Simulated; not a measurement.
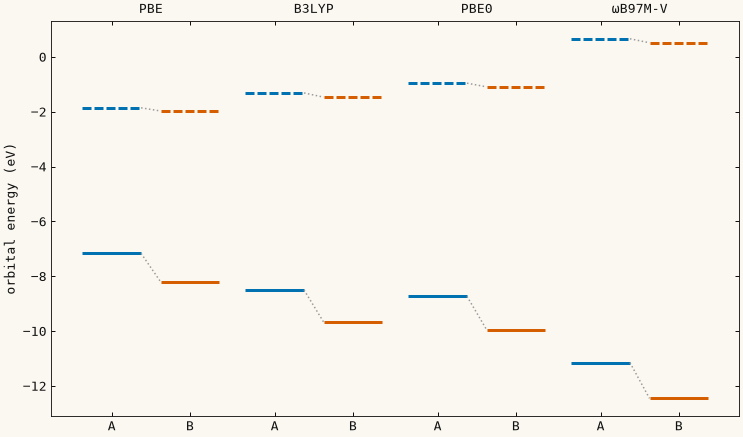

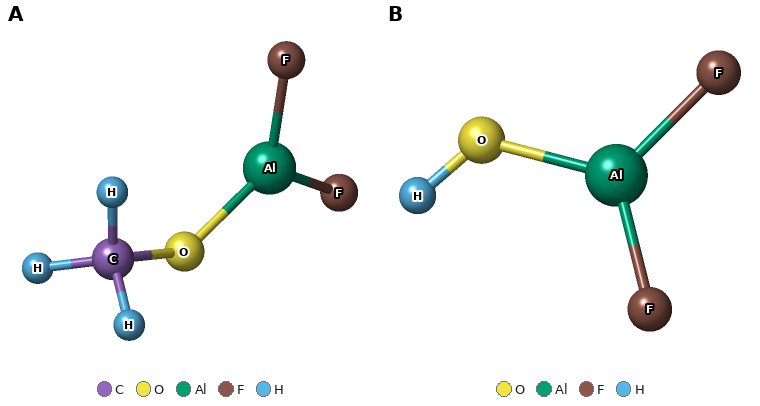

One change: A, CH₃AlF₂O (SMILES C[O][Al]([F])[F]), becomes B, AlHOF₂ (SMILES [OH][Al]([F])[F]). CH₃ on O is replaced by H. HOMO (solid) and LUMO (dashed) computed in def2-TZVPP at PBE0-D4/def2-TZVP geometries, both minima by their frequencies, gas phase. Empty levels above zero depend strongly on the basis.

What does the change do to HOMO and LUMO?

Answer. PBE: the HOMO falls by 1.04 eV, the LUMO falls by 0.12 eV, and the separation goes from 5.31 to 6.23 eV. B3LYP: the HOMO falls by 1.17 eV, the LUMO falls by 0.15 eV, and the separation goes from 7.19 to 8.20 eV. PBE0: the HOMO falls by 1.22 eV, the LUMO falls by 0.13 eV, and the separation goes from 7.77 to 8.85 eV. ωB97M-V: the HOMO falls by 1.30 eV, the LUMO falls by 0.15 eV, and the separation goes from 11.81 to 12.97 eV.

Do the functionals agree on the effect?

Answer. They agree on the direction for both levels; the HOMO shift lies between −1.30 and −1.04 eV and the LUMO shift between −0.15 and −0.12 eV, while the separations themselves differ by up to 6.7 eV between functionals.

Caveats: one conformer of each flexible molecule.
